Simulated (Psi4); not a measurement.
# Field calculation, with input and output: HO (charge −1)

- system: HO, charge −1, SMILES [OH-]
- method: DSD-PBEPBE/Sadlej-LPol-ds, UKS, in an applied electric field (Psi4 1.11)

The geometry comes from this level: PBE0-D4/def2-TZVPD.

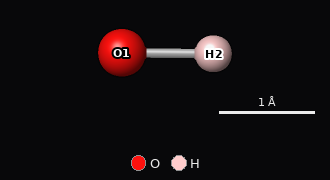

The structure (ball-and-stick view, seen at a tilt; atoms are numbered from 1 in the order of the input). Bond lengths as drawn: H–O 0.96 Å.

### The input (run.py)
```python
import psi4

psi4.set_memory('1600 MB')
psi4.set_num_threads(1)
psi4.set_output_file('output.dat', False)

molecule = psi4.geometry("""
-1 1
O
H 1 0.963549
symmetry c1
no_reorient
no_com
""")

psi4.set_options({
    'basis': 'Sadlej-LPol-ds',
    'reference': 'uks',
    'perturb_h': True,
    'perturb_with': 'dipole',
    'perturb_dipole': [0.0, 0.0, -0.005],
})

E, wfn = psi4.energy("dsd-pbepbe", return_wfn=True)
print(f'total energy {E:.8f} hartree = {E * 27.211386:.5f} eV')
```

Hardware: 1 thread of Intel Xeon @ 3.00GHz (Skylake/Cascade Lake), 64 GiB of memory available, shared host.

Run as:
```bash
python run.py
```

### The program's output
```
Psi4 1.11 release

   => Loading Basis Set <=

    Name: SADLEJ-LPOL-DS
    Role: ORBITAL
    Keyword: BASIS

         ---------------------------------------------------------
                                   SCF
                              UKS Reference
                        1 Threads,   1525 MiB Core
         ---------------------------------------------------------

  ==> Geometry <==

    Molecular point group: c1
    Full point group: C_inf_v

    Geometry (in Angstrom), charge = -1, multiplicity = 1:

       Center              X                  Y                   Z               Mass
    ------------   -----------------  -----------------  -----------------  -----------------
         O            0.000000000000     0.000000000000    -0.057113666495    15.994914619570
         H            0.000000000000     0.000000000000     0.906435333505     1.007825032230

  Running in c1 symmetry.

  Rotational constants: A = ************  B =     19.15141  C =     19.15141 [cm^-1]
  Rotational constants: A = ************  B = 574144.78825  C = 574144.78825 [MHz]
  Nuclear repulsion =    4.389320213480626

  Charge       = -1
  Multiplicity = 1
  Electrons    = 10
  Nalpha       = 5
  Nbeta        = 5

  ==> Algorithm <==

  SCF Algorithm Type is DF.
  DIIS enabled.
  MOM disabled.
  Fractional occupation disabled.
  Guess Type is SAD.
  Energy threshold   = 1.00e-06
  Density threshold  = 1.00e-06
  Integral threshold = 1.00e-12

  ==> Primary Basis <==

  Basis Set: SADLEJ-LPOL-DS
    Blend: SADLEJ-LPOL-DS
    Number of shells: 21
    Number of basis functions: 49
    Number of Cartesian functions: 52
    Spherical Harmonics?: true
    Max angular momentum: 2

  ==> DFT Potential <==

   => LibXC <=

    Version 7.1.2

   => Composite Functional: DSD-PBEPBE <=

    DSD-PBEPBE SCS Double Hybrid XC Functional (not dispersion corrected)

    Deriv               =              1
    GGA                 =           TRUE
    Meta                =          FALSE

    Exchange Hybrid     =           TRUE
    MP2 Hybrid          =           TRUE

   => Exchange Functionals <=

    0.2800     XC_GGA_X_PBE

   => Exact (HF) Exchange <=

    0.7200               HF

   => Correlation Functionals <=

    0.4800     XC_GGA_C_PBE

   => MP2 Correlation <=

    MP2 SCS Hybrid      =           TRUE
    MP2 OS Alpha        =       0.540000
    MP2 SS Alpha        =       0.310000

   => LibXC Density Thresholds  <==

    XC_GGA_C_PBE:  1.00E-12
    XC_GGA_X_PBE:  1.00E-15

   => Molecular Quadrature <=

    Radial Scheme          =       TREUTLER
    Pruning Scheme         =           NONE
    Nuclear Scheme         =       TREUTLER

    Blocking Scheme        =         OCTREE
    BS radius alpha        =              1
    Pruning alpha          =              1
    Radial Points          =             75
    Spherical Points       =            302
    Total Points           =          44593
    Total Blocks           =            397
    Max Points             =            256
    Max Functions          =             49
    Weights Tolerance      =       1.00E-15

   => Loading Basis Set <=

    Name: (SADLEJ-LPOL-DS AUX)
    Role: JKFIT
    Keyword: DF_BASIS_SCF

  ==> Integral Setup <==

  DFHelper Memory: AOs need 0.002 GiB; user supplied 1.054 GiB.
  SCF_SUBTYPE=INCORE selected. In-core MEM_DF algorithm will be used.
  Using in-core AOs.

  ==> MemDFJK: Density-Fitted J/K Matrices <==

    J tasked:                   Yes
    K tasked:                   Yes
    wK tasked:                   No
    Memory [MiB]:              1079
    Algorithm:                 Core
    Schwarz Cutoff:           1E-12
    Mask sparsity (%):       0.0000
    Fitting Condition:        1E-10

   => Auxiliary Basis Set <=

  Basis Set: (SADLEJ-LPOL-DS AUX)
    Blend: DEF2-UNIVERSAL-JKFIT
    Number of shells: 31
    Number of basis functions: 95
    Number of Cartesian functions: 113
    Spherical Harmonics?: true
    Max angular momentum: 4

  Cached 100.0% of DFT collocation blocks in 0.064 [GiB].

  Perturbing V by -0.005000 mu(z).
  Minimum eigenvalue in the overlap matrix is 6.3790191222E-05.
  Reciprocal condition number of the overlap matrix is 1.1057450954E-05.
    Using symmetric orthogonalization.

  ==> Pre-Iterations <==

  SCF Guess: Superposition of Atomic Densities via on-the-fly atomic UHF (no occupation information).

   -------------------------
    Irrep   Nso     Nmo
   -------------------------
     A         49      49
   -------------------------
    Total      49      49
   -------------------------

  ==> Iterations <==

                           Total Energy        Delta E     RMS |[F,P]|

   @DF-UKS iter SAD:   -74.90630467214520   -7.49063e+01   0.00000e+00
   @DF-UKS iter   1:   -75.33187235846442   -4.25568e-01   1.55320e-02 ADIIS/DIIS
   @DF-UKS iter   2:   -73.51646159615801    1.81541e+00   3.40723e-02 ADIIS/DIIS
   @DF-UKS iter   3:   -75.56984449416076   -2.05338e+00   1.69009e-03 ADIIS/DIIS
   @DF-UKS iter   4:   -75.57527126552601   -5.42677e-03   3.39602e-04 ADIIS/DIIS
   @DF-UKS iter   5:   -75.57543487890591   -1.63613e-04   1.34731e-04 ADIIS/DIIS
   @DF-UKS iter   6:   -75.57545149092691   -1.66120e-05   4.31531e-05 DIIS
   @DF-UKS iter   7:   -75.57545336638454   -1.87546e-06   1.34190e-05 DIIS
   @DF-UKS iter   8:   -75.57545358580128   -2.19417e-07   3.37827e-06 DIIS
   @DF-UKS iter   9:   -75.57545360468812   -1.88868e-08   6.90900e-07 DIIS
  Energy and wave function converged.

  ==> Post-Iterations <==

   Electrons on quadrature grid:
      Nalpha   =    4.9999999711 ; deviation = -2.892e-08
      Nbeta    =    4.9999999711 ; deviation = -2.892e-08
      Ntotal   =    9.9999999422 ; deviation = -5.784e-08

   @Spin Contamination Metric:  -1.776356839E-14
   @S^2 Expected:                0.000000000E+00
   @S^2 Observed:               -1.776356839E-14
   @S   Expected:                0.000000000E+00
   @S   Observed:                0.000000000E+00

    Orbital Energies [Eh]
    ---------------------

    Alpha Occupied:

       1A    -19.683720     2A     -0.798203     3A     -0.201345
       4A     -0.057254     5A     -0.057252

    Alpha Virtual:

       6A      0.183042     7A      0.223081     8A      0.284683
       9A      0.284683    10A      0.329120    11A      0.358884
      12A      0.358884    13A      0.365509    14A      0.491006
      15A      0.544124    16A      0.544124    17A      0.638713
      18A      0.691529    19A      0.707061    20A      0.707061
      21A      0.774002    22A      0.774002    23A      0.863436
      24A      0.863436    25A      0.876958    26A      1.017510
      27A      1.277195    28A      1.405466    29A      1.405466
      30A      1.650860    31A      1.741266    32A      1.741266
      33A      1.975266    34A      1.975266    35A      2.054478
      36A      2.447547    37A      2.447547    38A      2.638389
      39A      3.233163    40A      4.142620    41A      4.142620
      42A      4.278999    43A      4.993288    44A      4.993288
      45A      5.354713    46A      5.824225    47A      5.824225
      48A      6.215643    49A     43.331644

    Beta Occupied:

       1A    -19.683720     2A     -0.798203     3A     -0.201345
       4A     -0.057254     5A     -0.057252

    Beta Virtual:

       6A      0.183042     7A      0.223081     8A      0.284683
       9A      0.284683    10A      0.329120    11A      0.358884
      12A      0.358884    13A      0.365509    14A      0.491006
      15A      0.544124    16A      0.544124    17A      0.638713
      18A      0.691529    19A      0.707061    20A      0.707061
      21A      0.774002    22A      0.774002    23A      0.863436
      24A      0.863436    25A      0.876958    26A      1.017510
      27A      1.277195    28A      1.405466    29A      1.405466
      30A      1.650860    31A      1.741266    32A      1.741266
      33A      1.975266    34A      1.975266    35A      2.054478
      36A      2.447547    37A      2.447547    38A      2.638389
      39A      3.233163    40A      4.142620    41A      4.142620
      42A      4.278999    43A      4.993288    44A      4.993288
      45A      5.354713    46A      5.824225    47A      5.824225
      48A      6.215643    49A     43.331644

    Final Occupation by Irrep:
              A
    DOCC [     5 ]
    SOCC [     0 ]
    NA   [     5 ]
    NB   [     5 ]

  @DF-UKS Final Energy:   -75.57545360468812

   => Energetics <=

    Nuclear Repulsion Energy =              4.3893202134806257
    One-Electron Energy =                -116.4813751705745801
    Two-Electron Energy =                  39.1179679217606875
    DFT Exchange-Correlation Energy =      -2.6013665693548642
    Empirical Dispersion Energy =           0.0000000000000000
    VV10 Nonlocal Energy =                  0.0000000000000000
    Total Energy =                        -75.5754536046881356

  UHF NO Occupations:
  HONO-2 :    3  A 2.0000000
  HONO-1 :    4  A 2.0000000
  HONO-0 :    5  A 2.0000000
  LUNO+0 :    6  A 0.0000000
  LUNO+1 :    7  A 0.0000000
  LUNO+2 :    8  A 0.0000000
  LUNO+3 :    9  A 0.0000000

Computation Completed

Properties will be evaluated at   0.000000,   0.000000,   0.000000 [a0]

Properties computed using the SCF density matrix

 Multipole Moments:

 ------------------------------------------------------------------------------------
     Multipole            Electronic (a.u.)      Nuclear  (a.u.)        Total (a.u.)
 ------------------------------------------------------------------------------------

 L = 1.  Multiply by 2.5417464519 to convert [e a0] to [Debye]
 Dipole X            :         -0.0000000            0.0000000           -0.0000000
 Dipole Y            :          0.0000000            0.0000000            0.0000000
 Dipole Z            :         -0.2839060            0.8494810            0.5655750
 Magnitude           :                                                    0.5655750

 ------------------------------------------------------------------------------------

	total time  =          3 seconds =       0.05 minutes

   => Loading Basis Set <=

    Name: (SADLEJ-LPOL-DS AUX)
    Role: RIFIT
    Keyword: DF_BASIS_MP2

	 --------------------------------------------------------
	                          DF-MP2
	      2nd-Order Density-Fitted Moller-Plesset Theory
	              UMP2 Wavefunction,   1 Threads

	 --------------------------------------------------------

	 --------------------------------------------------------
	                 NBF =    49, NAUX =   197
	 --------------------------------------------------------
	   CLASS    FOCC     OCC    AOCC    AVIR     VIR    FVIR
	   ALPHA       0       5       5      44      44       0
	    BETA       0       5       5      44      44       0
	 --------------------------------------------------------

	-----------------------------------------------------------
	 ==================> DF-MP2 Energies <====================
	-----------------------------------------------------------
	 Reference Energy          =     -75.5754536046881213 [Eh]
	 Singles Energy            =      -0.0000000000000000 [Eh]
	 Same-Spin Energy          =      -0.0834344319740894 [Eh]
	 Opposite-Spin Energy      =      -0.2356332864776235 [Eh]
	 Correlation Energy        =      -0.3190677184517129 [Eh]
	 Total Energy              =     -75.8945213231398412 [Eh]
	-----------------------------------------------------------
	 ================> DF-SCS-MP2 Energies <==================
	-----------------------------------------------------------
	 SCS Same-Spin Scale       =       0.3100000000000000 [-]
	 SCS Opposite-Spin Scale   =       0.5400000000000000 [-]
	 SCS Same-Spin Energy      =      -0.0258646739119677 [Eh]
	 SCS Opposite-Spin Energy  =      -0.1272419746979167 [Eh]
	 SCS Correlation Energy    =      -0.3105714210978447 [Eh]
	 SCS Total Energy          =     -75.8860250257859690 [Eh]
	-----------------------------------------------------------

    DSD-PBEPBE Energy Summary
    -------------------------
    DFT Reference Energy                  =   -75.5754536046881213
    Scaled MP2 Correlation                =    -0.1531066486098844
    @Final double-hybrid DFT total energy =   -75.7285602532979993

	total time  =          0 seconds =       0.00 minutes
```

### Standard output
```
total energy -75.72856025 hartree = -2060.67908 eV
```

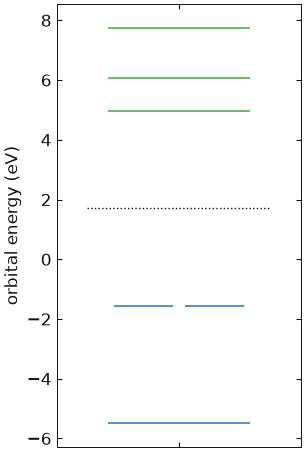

Orbital energies near the frontier; the dotted line parts filled from empty levels, and levels within 0.02 eV of each other stand side by side. Highest filled −1.56 eV, lowest empty 4.98 eV, 6.54 eV apart.

### Summary

| quantity | value |
| --- | --- |
| outcome | converged |
| total energy | −75.728560 hartree |
| SCF energy | −75.575454 hartree |
| basis functions | 49 |
| HOMO | −1.56 eV |
| LUMO | 4.98 eV |
| wall time | 4.2 s |
| peak memory | 0.29 GiB |
